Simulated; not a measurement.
# From PBEsol to G0W0: MoTe2/MoTe2/MoTe2 (multilayer of trigonal-prismatic sheets), part 2 of 3

Aim: the quasiparticle gap of MoTe2/MoTe2/MoTe2 (multilayer of trigonal-prismatic sheets), starting from PBEsol.

PBEsol, then G0W0 on it, plane waves, PAW. Known limits of the many-body steps: not at the basis limit; coarse mesh for a sheet; no spin-orbit coupling.

So far: The structure; Relaxation.

## (3) Bands along the symmetry lines

Levels along a band path, at the cheap level, show where the edges lie and whether the meshes to come will hold them.

This step: DFT, PBEsol, plane waves, PAW.

The cell differs from the one that the last finished run ended in (c 62.100 → 57.100 Å).

Input file input.yaml:

```yaml
crystal:
  lattice:
    - [3.4374752561, 0.0, 0.0]
    - [-1.7187376281, 2.9769408967, 0.0]
    - [0.0, 0.0, 57.1]
  atoms:
    - { symbol: Mo, position: [0.3333333333, 0.6666666667, 0.3832689215] }
    - { symbol: Te, position: [0.6666666667, 0.3333333333, 0.4151172609] }
    - { symbol: Te, position: [0.6666666667, 0.3333333333, 0.3514869181] }
    - { symbol: Mo, position: [0.6666666667, 0.3333333333, 0.5] }
    - { symbol: Te, position: [0.3333333333, 0.6666666667, 0.5317733712] }
    - { symbol: Te, position: [0.3333333333, 0.6666666667, 0.4682266288] }
    - { symbol: Mo, position: [0.3333333333, 0.6666666667, 0.6167310785] }
    - { symbol: Te, position: [0.6666666667, 0.3333333333, 0.6485130819] }
    - { symbol: Te, position: [0.6666666667, 0.3333333333, 0.5848827391] }
  periodic: [true, true, false]
kpoints:
  mp_grid: { grid: [6, 6, 1] }
  band_path:
    path:
      - [0, 0, 0]
      - [0.5, 0, 0]
      - [0.3333333333333, 0.3333333333333, 0]
      - [0, 0, 0]
    npoints: 10
hamiltonian:
  xc: pbesol
scf:
  occupations: { method: fermi_dirac, width: 0.02 }
  n_extra_bands: 7
output:
  eigenvalues: true
  forces: true
  stress: true
  write_density: true
  write_potential: true
  elf: true
  volumetric_format: npy
```

Launch:

```sh
dft run input.yaml --threads 3 --pin off --max-ram 92160MiB --backend cuda --events-out ev --progress --plain --runs-dir out --devices 1 --max-vram 13GiB
```

Numbers of over 12 decimals in the logs are rounded to 6 here.

What it wrote:

```text
[...]
GPUs: using 1 of 1 available (devices: 1).
[...]
GPU FFT provider: cuFFT
GPU libraries: cuBLAS 13.8.2, cuFFT 12.4.0, cuSOLVER 12.3.4
Crystal: 9 atoms, lattice volume = 584.313 Å³
Basis set: ecut = 420 eV, 11351 PW (Γ), exchange–correlation on 48×48×768 points (8 copies of the dense FFT grid, shifted against one another)
Bands: 76, of which v1, the nominal top of the filled ones, is band 69 counted from 1 (68 counted from 0)
Symmetry: 12 space group operations
[...]
k-points: 7 of 36 (time reversal used)
[...]
GPU buffer pool allocated for 221184 grid points (all kernels)
[...]
SCF iter   1: F=—  HF=-56103.866554 eV  |F-HF|=—  |Δ(HF+E_count)|=         —  Δρ=3.73e-3  dr2=1.71e-1  ethr=1.77e-3  ⟨swp⟩=11.7  Hψ=3114  notcnv=0
[...]
SCF iter  10: F=-56103.854910 eV  HF=-56103.854910 eV  |F-HF|=2.31e-8  |Δ(HF+E_count)|=   1.21e-7  Δρ=1.45e-6  dr2=3.05e-8  ethr=7.25e-11  ⟨swp⟩=25.6  Hψ=6125  notcnv=0
SCF 1 converged in 10 iterations: F = -56103.854910 eV  dr2 = 3.05e-8
[...]
NSCF: frozen V_eff on 31 k-points
[...]
SCF converged after 10 iterations
Free energy (F): -56103.854910 eV
[...]
Internal energy: -56103.854910 eV  (E = F + TS)
E sigma→0 (E₀):  -56103.854910 eV
Fermi energy:    -4.254376 eV
[...]
--- Forces (eV/Å), atoms counted from 1 ---
  atom   1  Mo     0.00000000    -0.00000000    -0.08983025
  atom   2  Te    -0.00000000     0.00000000    -0.04542590
  atom   3  Te     0.00000000     0.00000000    -0.11925093
  atom   4  Mo     0.00000000     0.00000000     0.00000000
  atom   5  Te     0.00000000    -0.00000000    -0.00873451
  atom   6  Te     0.00000000    -0.00000000     0.00873451
  atom   7  Mo     0.00000000    -0.00000000     0.08983025
  atom   8  Te     0.00000000     0.00000000     0.11925093
  atom   9  Te    -0.00000000     0.00000000     0.04542590
  max |Σ_I F_I| component: 3.24e-17 eV/Å
--- 2D stress c σ (N/m, compression-positive) ---
        7.268877       0.000000       0.000000
        0.000000       7.268877       0.000000
        0.000000       0.000000       0.000000
  P = ½ c Tr σ = 7.2689 N/m
--- Band table (eV; the first three rows and the last of 7) ---
  k-point 0: bands = [... 65 lower, -5.6292, -5.6292, -4.5810, -4.5786, -1.6277 (-1.6277°), -1.6277 (-1.6277°), -1.5624, -1.5624, ... 3 higher]
  k-point 1: bands = [... 65 lower, -5.6734, -5.6705, -5.1186, -4.9525, -2.7746, -2.6994, -2.5626, -2.4590, ... 3 higher]
  k-point 2: bands = [... 65 lower, -5.8669, -5.4908, -5.3667, -5.2872, -3.5182, -3.3235, -3.1230, -3.0439, ... 3 higher]
  k-point 6: bands = [... 65 lower, -6.6085, -5.0937, -4.9474, -4.7794, -3.6869, -3.5529, -3.5521, -3.5396, ... 3 higher]
  ° read free of the cell's end (the report's vacuum.weakly_bound_levels)
```

It took 8.1 s on 1 × NVIDIA H100 80GB HBM3 (shared by 6 runs) with 3 threads of AMD EPYC 7R13 (Zen 3), shared host; peak memory 1.2 GiB.

In the SCF lines HF is the Harris–Foulkes energy and dr2 the Hartree energy of the density residual, in eV; the loop may stop once dr2 is under the threshold and the program's other checks hold. Hψ counts applications of the Hamiltonian.

Numbers from this step:

```yaml
filled_bands: 69
gap: 0.5305 eV
valence_top_at: k = (0.033, 0.033, 0.000)
conduction_bottom_at: k = (0.200, 0.200, 0.000)
least_direct_gap: 1.092 eV
cell_height: 57.10 Å
thickness_between_outer_atoms: 16.96 Å
ionisation_potential_top_face: 4.555 eV
electron_affinity_top_face: 4.024 eV
```

The gap is indirect, with the least direct gap 0.56 eV higher.

The electronic bands at the labelled points (eV, zero at the top of the highest nominally filled band):

| point | band 66 | band 67 | band 68 | band 69 | band 70 | band 71 | band 72 | band 73 |
| --- | --- | --- | --- | --- | --- | --- | --- | --- |
| Γ | -1.07 | -1.07 | -0.03 | -0.02 | 2.93 | 2.93 | 2.99 | 2.99 |
| M | -1.19 | -0.67 | -0.44 | -0.26 | 1.29 | 1.33 | 1.36 | 1.40 |
| K | -2.05 | -0.54 | -0.39 | -0.22 | 0.87 | 1.00 | 1.00 | 1.02 |
| Γ | -1.07 | -1.07 | -0.03 | -0.02 | 2.93 | 2.93 | 2.99 | 2.99 |

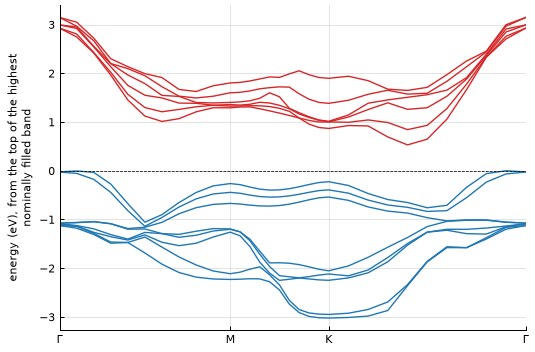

Electronic bands along the path; lines of filled and empty bands in two colours.

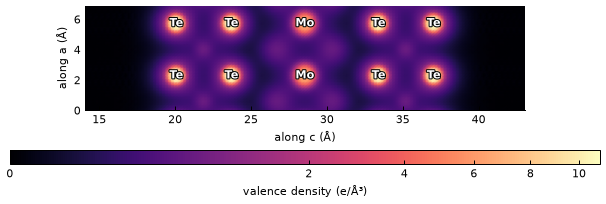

Valence density in the ca plane at fractional y = 0.333, with atoms of Te and Mo within 0.2 Å of it. It is the smooth field of the valence electrons, not physical close to the nuclei. The colour scale is stretched toward low values. The far vacuum is left out of the map.

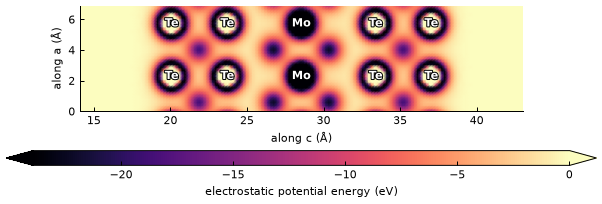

Electrostatic potential energy in the ca plane at fractional y = 0.333, with atoms of Te and Mo within 0.2 Å of it. With pseudopotentials it is smooth inside the atoms' cores, unlike the true potential. The far vacuum is left out of the map.

## (4) G0W0 on the 9×9×1 mesh

G0W0 replaces the xc potential by the self-energy, built once from these orbitals. Only a window of levels is corrected, while the sums run over the empty bands that the input names.

This step: G0W0 on PBEsol, plane waves, PAW.

input.yaml, the sections that differ from step 3:

```yaml
kpoints:
  mp_grid: { grid: [9, 9, 1] }
scf:
  occupations: { method: fixed }
  convergence: { dr2_threshold: 1.0e-10 }
gw:
  n_empty_bands: 777
  ecut_chi: 70.0
  qp_bands: [v3, c3]
  qp_kpoints: band_edges
  screening: { model: contour_deformation }
# crystal, hamiltonian: as in step 3
# output: removed
```

What it wrote:

```text
GPUs: using 1 of 1 available (devices: 1).
[...]
GPU FFT provider: cuFFT
GPU libraries: cuBLAS 13.8.2, cuFFT 12.4.0, cuSOLVER 12.3.4
Crystal: 9 atoms, lattice volume = 584.313 Å³
Basis set: ecut = 420 eV, 11351 PW (Γ)
Bands: 83, of which v1, the nominal top of the filled ones, is band 69 counted from 1 (68 counted from 0)
Symmetry: 12 space group operations
[...]
k-points: 12 of 81 (time reversal used)
[...]
GPU buffer pool allocated for 221184 grid points (all kernels)
[...]
SCF iter   1: F=—  HF=-56103.864624 eV  |F-HF|=—  |Δ(HF+E_count)|=         —  Δρ=3.74e-3  dr2=1.72e-1  ethr=1.77e-3  ⟨swp⟩=7.6  Hψ=4573  notcnv=0  defer=136
[...]
SCF iter  15: F=-56103.854202 eV  HF=-56103.854202 eV  |F-HF|=1.27e-9  |Δ(HF+E_count)|=  9.24e-10  Δρ=3.40e-8  dr2=2.80e-11  ethr=1.00e-12  ⟨swp⟩=23.0  Hψ=6661  notcnv=0
SCF 1 converged in 15 iterations: F = -56103.854202 eV  dr2 = 2.80e-11
[...]
the band table was solved once the SCF had ended and its energy, with any forces and stress, was formed, with the checks that follow a solve (5356 applications of the Hamiltonian). They found nothing against the state; the energy, forces and stress were not computed again (output.eigenvalues in the input reference)
[...]
WARN: eigensolver did not converge (k=9): 2 band(s) unlocked after 6 eigensolves, warm-restarted (20 sweeps on the last) at ethr=1.34e-11 eV (storage-precision floor; scheduled 1.00e-12 eV) (lowest unlocked band 849, counted from 0; max residual 1.23e-3 eV among the unlocked bands, 1.23e-3 eV over every band; other slots of this pass that fall short are told together in one closing line; warning suppressed until the next SCF loop or pass starts)
G₀W₀ screening: q 1/12
[... further progress lines ...]
[...]
SCF converged after 15 iterations
Free energy (F): -56103.854202 eV
[...]
Internal energy: -56103.854202 eV  (E = F + TS)
E sigma→0 (E₀):  -56103.854202 eV
Fermi energy:    -4.579284 eV
[...]
--- Band table (eV; the first three rows and the last of 12) ---
  k-point 0: bands = [... 65 lower, -5.6300, -5.6300, -4.5816, -4.5793, -1.6292 (-1.6292°), -1.6292 (-1.6292°), -1.5632 (-1.5632°), -1.5632 (-1.5632°), ... 10 higher]
  k-point 1: bands = [... 65 lower, -5.6035, -5.6013, -4.7776, -4.6218, -2.2117, -2.1970, -2.1207, -2.1184, ... 10 higher]
  k-point 2: bands = [... 65 lower, -5.8202, -5.7947, -5.5344, -5.4119, -3.2781, -3.1321, -2.9165, -2.6207, ... 10 higher]
  k-point 11: bands = [... 65 lower, -6.6090, -5.0973, -4.9498, -4.7826, -3.6881, -3.5549, -3.5523, -3.5398, ... 10 higher]
  ° read free of the cell's end (the report's vacuum.weakly_bound_levels)
--- G₀W₀: contour deformation, 7 samples at zero and on the imaginary axis and 2 off it, 81 q-points, 777 empty bands' worth ---
  eigenvalues of the whole cell's RPA ε∞ on this k-mesh (on a slab, of 1 + 4πα/V) = 1.3253, 7.9074, 7.9074; static W/v taken at q = 0 is 0.247052
  band pass: the eigensolver left bands unlocked in 1 slot; of largest residual, k=9: 1 band unlocked, the lowest band 850 (counted from 1), max residual 1.87e-4 eV over all its bands; `*` marks the rows of those k-points, and any row can be off: every row's sums read bands of every k-point
  gw.qp_kpoints: band_edges: 11 of 12 stored k-points solved, in 1 pass; an edge of the gap read off the rows below is read off those points alone
    valence top: of the k-points left out ik 2 came nearest to being solved in a further pass, in band 69 (counted from 1, as in the quasiparticle table): it holds the edge there only if its correction is more favourable than any solved in that band by at least 0.773 eV; those differ by 0.280 eV
    conduction bottom: of the k-points left out ik 2 came nearest to being solved in a further pass, in band 70 (counted from 1, as in the quasiparticle table): it holds the edge there only if its correction is more favourable than any solved in that band by at least 0.600 eV; those differ by 0.217 eV
    ik  band        ε_KS         Σx   Σc(E_QP)       V_xc       Z   E_QP_lin       E_QP  E_QP is
     0    67     -5.6300   -19.9598     0.9990   -19.2585  0.7233    -5.3342    -5.3323  root
     0    68     -4.5816   -17.4112     0.6570   -16.8230  0.7490    -4.5129    -4.5128  root
     0    69     -4.5793   -18.4991     0.3908   -18.3335  0.7343    -4.3549    -4.3541  root
     0    70     -1.6292   -12.7180    -3.8662   -17.0530  0.7274    -1.1538    -1.1605  root
     0    71     -1.6292   -12.7180    -3.8662   -17.0530  0.7274    -1.1538    -1.1605  root
     0    72     -1.5632   -12.7126    -3.9115   -17.0827  0.7215    -1.0978    -1.1046  root
     1    67     -5.6013   -17.9693     1.1026   -16.9510  0.7268    -5.5171    -5.5169  root
     1    68     -4.7776   -18.2930     0.5544   -17.9243  0.7366    -4.5926    -4.5920  root
     1    69     -4.6218   -17.1605     0.7425   -16.4455  0.7546    -4.5943    -4.5943  root
     1    70     -2.2117   -12.9950    -3.8663   -17.3564  0.7242    -1.7088    -1.7166  root
     1    71     -2.1970   -13.0587    -3.8369   -17.4293  0.7340    -1.6541    -1.6632  root
     1    72     -2.1207   -12.6868    -3.8922   -17.0677  0.7152    -1.6232    -1.6321  root
     3    67     -5.4931   -17.8859     1.1624   -16.8009  0.7311    -5.4158    -5.4155  root
     3    68     -5.3679   -18.1292     1.0692   -17.1623  0.7273    -5.2659    -5.2656  root
     3    69     -5.2894   -18.3028     0.9815   -17.4584  0.7296    -5.1527    -5.1522  root
     3    70     -3.5199   -14.1387    -3.7696   -18.4879  0.7215    -2.9297    -2.9403  root
     3    71     -3.3244   -13.9385    -3.8735   -18.3903  0.7168    -2.7340    -2.7461  root
     3    72     -3.1261   -14.5491    -3.6931   -18.8046  0.7177    -2.5530    -2.5638  root
     4    67     -5.2519   -16.6661     1.0742   -15.5516  0.7489    -5.2923    -5.2922  root
     4    68     -5.0396   -16.9197     0.9673   -15.9391  0.7462    -5.0529    -5.0529  root
     4    69     -4.8778   -17.1603     0.8594   -16.3295  0.7496    -4.8491    -4.8491  root
     4    70     -3.2653   -16.0733    -3.9577   -20.7166  0.7033    -2.5627    -2.5796  root
     4    71     -3.2233   -14.5935    -4.1256   -19.3407  0.7090    -2.5866    -2.6017  root
     4    72     -3.2107   -15.9182    -3.9597   -20.5575  0.7006    -2.5133    -2.5311  root
     5    67     -5.5732   -17.6031     1.1628   -16.4710  0.7290    -5.5426    -5.5425  root
     5    68     -5.2208   -18.1128     0.8543   -17.4003  0.7322    -5.0795    -5.0789  root
     5    69     -5.0191   -17.0625     0.9198   -16.1471  0.7518    -5.0148    -5.0147  root
     5    70     -3.1097   -13.0879    -3.5352   -17.1035  0.7337    -2.6216    -2.6293  root
     5    71     -2.9597   -13.1469    -3.6334   -17.2926  0.7297    -2.4382    -2.4474  root
     5    72     -2.8076   -13.2075    -3.7367   -17.4927  0.7282    -2.2485    -2.2592  root
     6    67     -5.5216   -18.7468     1.0866   -17.8586  0.7139    -5.3244    -5.3233  root
     6    68     -5.4053   -18.7975     1.0306   -17.9579  0.7154    -5.2151    -5.2143  root
     6    69     -5.3395   -18.8515     0.9742   -18.0835  0.7197    -5.1342    -5.1332  root
     6    70     -3.8317   -13.5447    -3.2978   -17.3500  0.7349    -3.3180    -3.3242  root
     6    71     -3.5558   -13.5081    -3.4564   -17.4945  0.7303    -3.0178    -3.0258  root
     6    72     -3.2204   -13.5130    -3.6946   -17.7450  0.7255    -2.6736    -2.6831  root
     7    67     -5.3310   -17.5596     0.8876   -16.7941  0.7266    -5.2093    -5.2089  root
     7    68     -5.2019   -17.7210     0.8602   -16.9794  0.7253    -5.0838    -5.0834  root
     7    69     -5.0971   -17.8325     0.8160   -17.1479  0.7312    -4.9662    -4.9658  root
     7    70     -3.6883   -14.3597    -3.5677   -18.5067  0.7237    -3.0997    -3.1090  root
[...]
9    67     -5.3998   -18.2032     0.8620   -17.5474  0.7147    -5.1946    -5.1935  root *
     9    68     -5.2769   -18.3104     0.8191   -17.6899  0.7142    -5.0793    -5.0783  root *
     9    69     -5.1712   -18.3959     0.7717   -17.8324  0.7199    -4.9640    -4.9630  root *
     9    70     -3.9378   -13.9023    -3.2898   -17.7203  0.7321    -3.4032    -3.4097  root *
     9    71     -3.6248   -13.8090    -3.4423   -17.7945  0.7300    -3.0737    -3.0817  root *
     9    72     -3.1699   -13.6838    -3.7209   -17.9556  0.7227    -2.6083    -2.6191  root *
    10    67     -5.2644   -17.4839     0.6511   -17.0159  0.7188    -5.0821    -5.0813  root
    10    68     -5.1098   -17.7779     0.5624   -17.4155  0.7163    -4.9107    -4.9098  root
    10    69     -4.9691   -18.0705     0.4618   -17.8454  0.7199    -4.7334    -4.7324  root
    10    70     -3.5369   -14.8688    -3.7169   -19.1899  0.7171    -2.9212    -2.9328  root
    10    71     -3.4354   -13.5416    -3.5985   -17.6845  0.7329    -2.8824    -2.8911  root
    10    72     -3.3005   -14.4791    -3.8452   -18.9271  0.7153    -2.6853    -2.6977  root
    11    67     -5.0973   -17.5778     0.4732   -17.3217  0.7184    -4.8811    -4.8802  root
    11    68     -4.9498   -17.8139     0.3603   -17.6873  0.7157    -4.7170    -4.7160  root
    11    69     -4.7826   -18.2280     0.2430   -18.2694  0.7177    -4.4995    -4.4982  root
    11    70     -3.6881   -12.8764    -3.4007   -16.7842  0.7434    -3.1750    -3.1810  root
    11    71     -3.5549   -15.4348    -3.8059   -19.8781  0.7148    -2.9049    -2.9177  root
    11    72     -3.5523   -15.3841    -3.8284   -19.8574  0.7085    -2.8936    -2.9074  root
```

The job ended after 4.6 min (1 × NVIDIA H100 80GB HBM3 (shared by 6 runs) with 3 threads; peak memory 4.9 GiB).

Numbers from this step:

| Property | Result |
| --- | --- |
| bands summed | 846 |
| plane waves in the screening matrix | 803 |
| q-points in the mesh | 81 |
| G0W0 gap on the mesh | 0.9444 eV |
| k of the valence top | 0, 0, 0 |
| k of the conduction bottom | 0.2222, 0.2222, 0 |
| starting gap on the mesh | 0.6415 eV |
| Z at the valence top | 0.7343 |
| Z at the conduction bottom | 0.7321 |
| least direct G0W0 gap on the computed points | 1.317 eV |

The gap on the mesh goes from 0.64 eV to 0.94 eV, a correction of +0.30 eV. Between the two edge states, bare exchange in place of the xc potential would open the gap by 3.98 eV, and correlation takes back 3.68 eV. The start differs from the 0.53 eV found before because this mesh misses an edge.

Limits: finite bands, cutoff and mesh; coarse mesh for a sheet; no spin-orbit coupling. v1 is the top filled band, c1 the lowest empty one. The levels before and after the correction (eV, zero at the valence-band top of each column):

```
           conduction bottom  valence top
Kohn-Sham               0.64         0.00
     G0W0               0.94         0.00
```

```csv
,level,occupation,energy (eV)
Kohn-Sham,Γ v3,2,-1.051
Kohn-Sham,Γ v2,2,-0.002
Kohn-Sham,Γ v1,2,0.000
Kohn-Sham,Γ c1-c2,0,2.950
Kohn-Sham,Γ c3,0,3.016
Kohn-Sham,(0.222 0.222 0) v3,2,-0.821
Kohn-Sham,(0.222 0.222 0) v2,2,-0.698
Kohn-Sham,(0.222 0.222 0) v1,2,-0.592
Kohn-Sham,(0.222 0.222 0) c1,0,0.641
Kohn-Sham,(0.222 0.222 0) c2,0,0.954
Kohn-Sham,(0.222 0.222 0) c3,0,1.409
G0W0,Γ v3,2,-0.978
G0W0,Γ v2,2,-0.159
G0W0,Γ v1,2,0.000
G0W0,Γ c1-c2,0,3.194
G0W0,Γ c3,0,3.249
G0W0,(0.222 0.222 0) v3,2,-0.839
G0W0,(0.222 0.222 0) v2,2,-0.724
G0W0,(0.222 0.222 0) v1,2,-0.609
G0W0,(0.222 0.222 0) c1,0,0.944
G0W0,(0.222 0.222 0) c2,0,1.272
G0W0,(0.222 0.222 0) c3,0,1.735
```

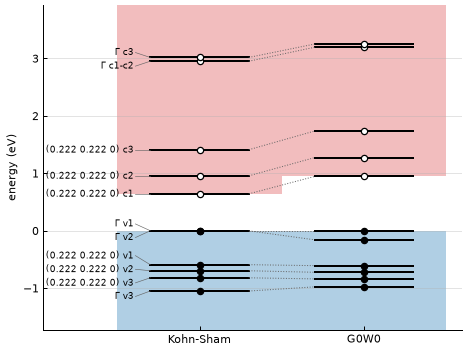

Levels before and after the correction. Shaded: valence and conduction bands. Filled marks are occupied levels, open marks empty ones.

How the two edges are built up, in eV (the quasiparticle level is the starting level plus Σx plus Σc less Vxc):

| run | edge | start | Σx | Σc | Vxc | Z | QP |
| --- | --- | --- | --- | --- | --- | --- | --- |
| G0W0 | valence top | -4.58 | -18.50 | 0.39 | -18.33 | 0.73 | -4.35 |
| G0W0 | conduction bottom | -3.94 | -13.90 | -3.29 | -17.72 | 0.73 | -3.41 |

The mesh misses an edge: the PBEsol gap is 0.64 eV on it and 0.53 eV over path and its own mesh together. Taking the shift of +0.30 eV as rigid gives 0.83 eV for the zone.

(Continued in part 3 of 3.)

[Paths, hosts, dates, memory and timing lines, banners, echoed tables and standing remarks are left out of the program output.]

[Logs are printed without paths, hosts, clocks, repeated set-up lines and the standing remarks that a program may print on its own settings, such as how far it seeks lower states.]

[Runs of the session that timed out or met a known fault of the program may be left out.]

[Cells called generated may have been cut or substituted from an entry of the Crystallography Open Database or the Materials Project.]

[Hosts, paths, dates, database ids (printed as entryN), source tags and the programs' standing remarks are cut or masked in the printed files.]
